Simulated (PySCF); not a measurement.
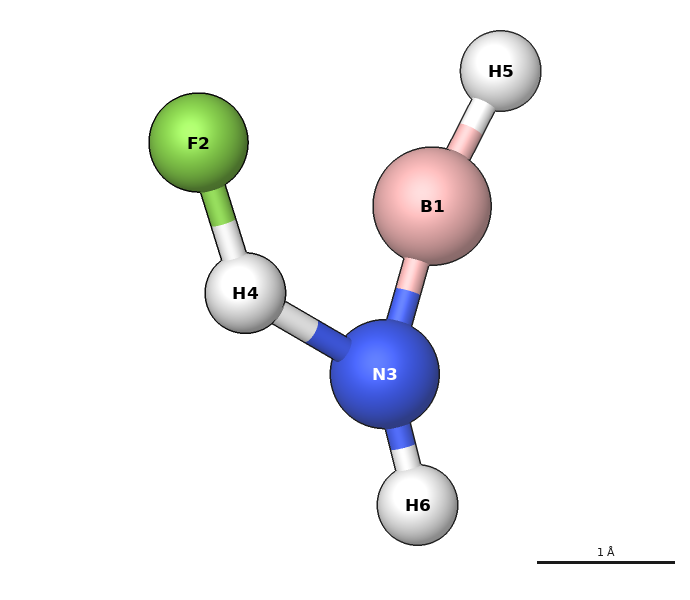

Source: calculation with PySCF.

The view is orthographic, and the bar gives the scale. Geometry: start.

Give an XYZ file in the frame of the picture: x to the right, y up, z towards the viewer, origin at the mean of the atomic positions.

```xyz
6
BFH3N
B    0.51   0.43  -0.27
F   -1.21   0.90   0.66
N    0.16  -0.80  -0.09
H   -0.86  -0.20   0.47
H    1.01   1.42  -0.55
H    0.40  -1.76  -0.22
```

Timing: the PBE0-D4/def2-SVP run behind this (6 atoms in its input) needed 17 s on 4 threads of Arm Neoverse V1. The host was shared with other jobs, which can slow a run.
